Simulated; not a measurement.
**Single-point calculation, with input and output: HfO2**

- system: HfO2 (slab, 6 atoms in the cell)
- method: DFT, PBE, dispersion d3bj, plane waves, PAW, PAW set soft_1

The run did not end well.

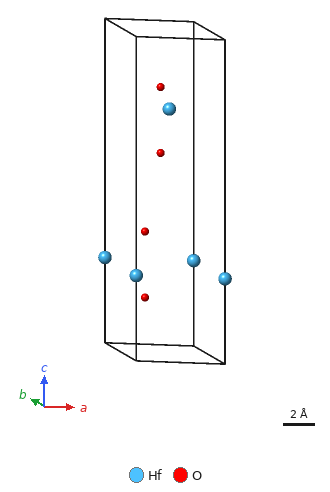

Figure 1. The structure (ball-and-stick view of the cell of the calculation, with the vacuum cut short, seen slightly off an axis).

Input
```yaml
crystal:
  lattice:
    - [5.87536449, 0.0, 0.0]
    - [-2.93768225, 5.08821491, 0.0]
    - [0.0, 0.0, 41.88326147]
  atoms:
    - { symbol: Hf, position: [0.0, 0.0, 0.2556398608] }
    - { symbol: O, position: [0.3333333333, 0.6666666667, 0.3082447344] }
    - { symbol: O, position: [0.3333333333, 0.6666666667, 0.2030349871] }
    - { symbol: Hf, position: [0.6666666667, 1.8333333333, 0.5007181548] }
    - { symbol: O, position: [0.3333333333, 1.1666666667, 0.5533230285] }
    - { symbol: O, position: [0.3333333333, 1.1666666667, 0.4481132811] }
basis:
  ecutwfc: 420
kpoints:
  mp_grid: { grid: [9, 9, 1] }
hamiltonian:
  xc: pbe
  pseudopotentials: { kind: paw, paw: { folder: soft_1 } }
  dispersion: d3bj
scf:
  occupations: { method: gaussian, width: 0.05 }
  max_iter: 80
output:
  forces: true
  eigenvalues: true
efield:
  axis: 3
  dipole_correction: true
  ramp_width: 0.04
```

Launched with:
```bash
dft run input.yaml --threads 1 --pin off --max-ram 3072MiB --backend cpu --events-out ev --progress --plain --runs-dir out
```

Output
```
Engine: dft, aarch64-unknown-linux-gnu
Pseudopotentials: kind: paw
Pseudopotential: Hf, paw, valence charge 26, recommended cutoff 420 eV (normal), [file]
Pseudopotential: O, paw, valence charge 6, recommended cutoff 420 eV (normal), [file]
Functional definition: PBE
  parameter kappa = 0.804
  parameter beta = 0.06672455060314922
  exchange = pbe_x(kappa = kappa, mu = beta*pi^2/3)
  correlation = pbe_c(beta = beta)
Crystal: 6 atoms, lattice volume = 1252.105 Å³
Basis set: ecut = 420 eV, 24343 PW (Γ), exchange–correlation on 80×80×576 points (8 copies of the dense FFT grid, shifted against one another)
Bands: 46, of which v1, the nominal top of the filled ones, is band 38 counted from 1 (37 counted from 0)
Symmetry: 2 space group operations
k-points: 25 of 81 (time reversal used)
Non-local potential: Hf, projectors of the file, l = 0: 3, l = 1: 2, l = 2: 2, l = 3: 3
Non-local potential: O, projectors of the file, l = 0: 2, l = 1: 2, l = 2: 1
PAW form: soft (Blöchl's): semilocal exchange-correlation on the pseudo side does not see the compensation charge
PAW one-centre angular grid: Hf, 590 points (default); XC on 64 Gauss nodes
PAW one-centre angular grid: O, 110 points (default); XC on 64 Gauss nodes
Initial wavefunctions: pseudopotential atomic-orbital guess
Functional: x = pbe(κ = 0.804, μ = 0.2195149727645171), c = pbe(β = 0.06672455060314922)
SCF iter   1: F=—  HF=-33711.936665 eV  |F-HF|=—  |Δ(HF+E_count)|=         —  Δρ=7.38e-2  dr2=1.60e2  ethr=3.10e-3  p=0.000 e·Å  D=9.60e-8 V/Å  ΔV_dip=-0.00 eV  dr2_dipole=3.04e-11  V_vac-E_F(+/−)=7.25/7.25 eV  ⟨swp⟩=5.0  Hψ=3647  notcnv=0
efield: sawtooth ramp at fractional position 0.8582 (placed from the atoms, in the widest stretch of the axis that holds none; the zero of the levels goes with the place), width 0.0400; the density the first Hamiltonian is built on has a dipole p = 0.000 e·Å; the dipole correction subtracts the counter field D = 9.60e-8 V/Å, which shifts the + side's vacuum level by -0.00 eV against the − side's; the planar-averaged density in the ramp window peaks in size at 1.3e-6 e/Å³
preconditioner: auto → Resta (q_TF=auto, 1.710 Å⁻¹)  ε∞=1.5  [insulator: Δε(μ)=3.604 eV  Ē_g=11.390 eV  σ=0.050 eV  W_gap=1.00  n_scr=112 (ndim 8)  ℏωp=8.1 eV  f_vac=0.735  D(μ)=0.00/eV (n_scr^D=0)  ε∞_Penn≈1.5  vacuum switching on, ρ_ref=9.4e-3 e/Å³]
SCF iter   2: F=—  HF=-33903.735698 eV  |F-HF|=—  |Δ(HF+E_count)|=    1.92e2  Δρ=2.17e-1  dr2=1.44e3  ethr=3.10e-3  p=-0.000 e·Å  D=-5.87e-6 V/Å  ΔV_dip=0.00 eV  dr2_dipole=1.63e-7  V_vac-E_F(+/−)=10.11/10.11 eV  ⟨swp⟩=6.6  Hψ=5345  notcnv=0  defer=97  recentre
SCF iter   3: F=—  HF=-33687.971195 eV  |F-HF|=—  |Δ(HF+E_count)|=    2.16e2  Δρ=3.39e-2  dr2=5.80e1  ethr=3.10e-3  p=-0.000 e·Å  D=-1.18e-5 V/Å  ΔV_dip=0.00 eV  dr2_dipole=6.85e-8  V_vac-E_F(+/−)=6.51/6.51 eV  ⟨swp⟩=5.2  Hψ=3800  notcnv=0  defer=94
SCF iter   4: F=—  HF=-33682.559441 eV  |F-HF|=—  |Δ(HF+E_count)|=    5.41e0  Δρ=2.22e-2  dr2=5.88e0  ethr=3.10e-3  p=0.000 e·Å  D=5.14e-6 V/Å  ΔV_dip=-0.00 eV  dr2_dipole=1.54e-5  V_vac-E_F(+/−)=6.15/6.15 eV  ⟨swp⟩=3.7  Hψ=2170  notcnv=0  defer=92
SCF iter   5: F=—  HF=-33688.667680 eV  |F-HF|=—  |Δ(HF+E_count)|=    6.11e0  Δρ=5.13e-2  dr2=8.79e1  ethr=3.10e-3  p=-0.011 e·Å  D=-1.54e-3 V/Å  ΔV_dip=0.06 eV  dr2_dipole=1.31e-4  V_vac-E_F(+/−)=7.19/7.13 eV  ⟨swp⟩=5.0  Hψ=2989  notcnv=0  defer=27  recentre
SCF iter   6: F=—  HF=-33682.719281 eV  |F-HF|=—  |Δ(HF+E_count)|=    5.95e0  Δρ=7.03e-2  dr2=1.64e2  ethr=3.10e-3  p=0.009 e·Å  D=1.33e-3 V/Å  ΔV_dip=-0.06 eV  dr2_dipole=2.98e-1  V_vac-E_F(+/−)=6.81/6.87 eV  ⟨swp⟩=5.4  Hψ=2762  notcnv=0  defer=29
SCF iter   7: F=—  HF=-33680.834274 eV  |F-HF|=—  |Δ(HF+E_count)|=    1.89e0  Δρ=1.55e-2  dr2=6.07e0  ethr=3.10e-3  p=-0.011 e·Å  D=-1.64e-3 V/Å  ΔV_dip=0.07 eV  dr2_dipole=1.39e-1  V_vac-E_F(+/−)=7.07/7.00 eV  ⟨swp⟩=4.2  Hψ=2291  notcnv=0
SCF iter   8: F=—  HF=-33682.765617 eV  |F-HF|=—  |Δ(HF+E_count)|=    1.93e0  Δρ=7.62e-2  dr2=7.45e2  ethr=3.10e-3  p=0.173 e·Å  D=2.51e-2 V/Å  ΔV_dip=-1.05 eV  dr2_dipole=3.11e2  V_vac-E_F(+/−)=6.60/7.65 eV  ⟨swp⟩=4.7  Hψ=3270  notcnv=1  defer=1  recentre
SCF iter   9: F=—  HF=-33681.271235 eV  |F-HF|=—  |Δ(HF+E_count)|=    1.49e0  Δρ=2.17e-2  dr2=1.49e1  ethr=3.10e-3  p=-0.010 e·Å  D=-1.38e-3 V/Å  ΔV_dip=0.06 eV  dr2_dipole=3.33e-2  V_vac-E_F(+/−)=7.36/7.30 eV  ⟨swp⟩=1.4  Hψ=1256  notcnv=0
SCF iter  10: F=—  HF=-33680.787123 eV  |F-HF|=—  |Δ(HF+E_count)|=   4.84e-1  Δρ=1.25e-2  dr2=4.77e0  ethr=3.10e-3  p=-0.012 e·Å  D=-1.75e-3 V/Å  ΔV_dip=0.07 eV  dr2_dipole=5.57e-1  V_vac-E_F(+/−)=7.30/7.23 eV  ⟨swp⟩=1.6  Hψ=1592  notcnv=0
SCF iter  11: F=—  HF=-33680.942191 eV  |F-HF|=—  |Δ(HF+E_count)|=   1.55e-1  Δρ=2.19e-2  dr2=1.56e1  ethr=3.10e-3  p=-0.009 e·Å  D=-1.34e-3 V/Å  ΔV_dip=0.06 eV  dr2_dipole=1.41e-1  V_vac-E_F(+/−)=7.32/7.27 eV  ⟨swp⟩=2.0  Hψ=1988  notcnv=0  recentre
```

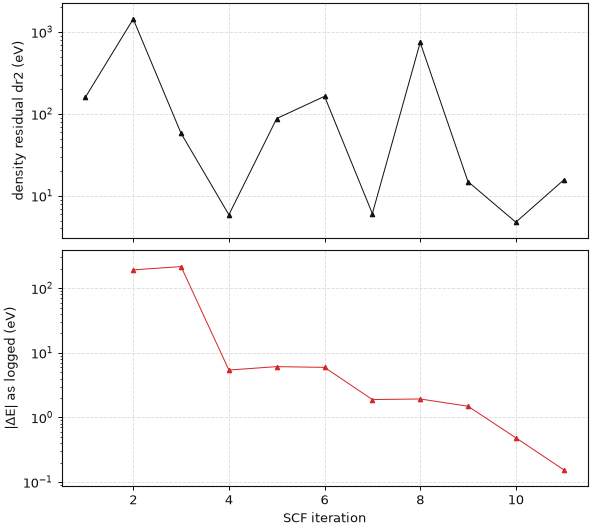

Figure 2. Convergence of the self-consistent field: density residual dr2 and size of the energy change against the SCF iteration. The run ended after 11 iterations.

What the run reported

- outcome: stopped at the time limit
- hardware: 1 thread of Arm Neoverse V1, 24 GiB of memory available, shared host
- wall time: 2.6 min
- peak memory: 1.5 GiB

What went wrong

This input holds a deliberate fault: a lattice typed in bohr (`crystal.lattice`). Numbers in bohr are read as ångström, so the cell is 1.89 times too large and the atoms hardly bond. The run was cut off by its time limit, so the output is incomplete.
